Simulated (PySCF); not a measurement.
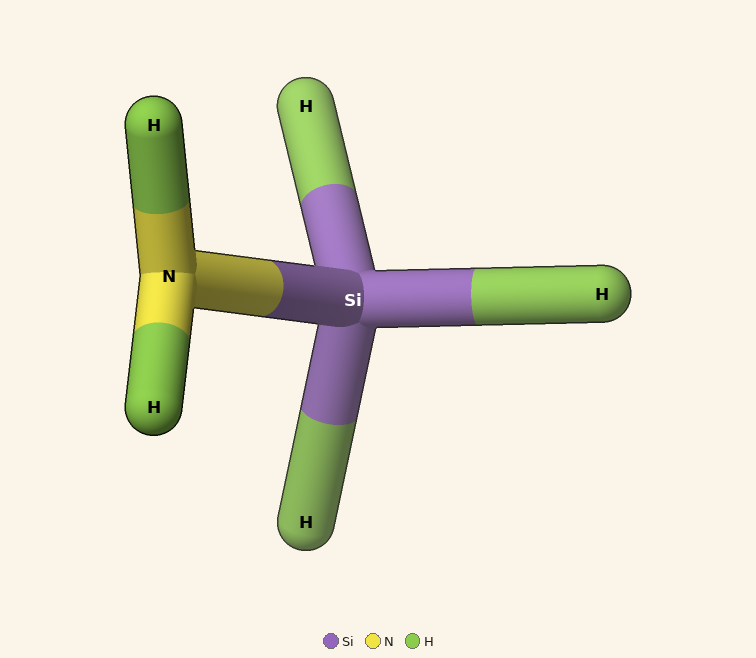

Computed geometry: PBE0-D4/def2-TZVP optimisation. No frequency run is at hand to confirm it as a minimum. Level of theory: RKS PBE0-D4/def2-TZVPP, density fitting (PySCF 2.14.0).

Estimate the dispersion correction.

Answer. −6.7 kJ/mol.

Cost: a run of the PBE0-D4/def2-TZVPP calculation behind this (7 atoms in its input) took 4.3 s (wall time) on 4 threads of Arm Neoverse V1. The host was shared with other jobs.
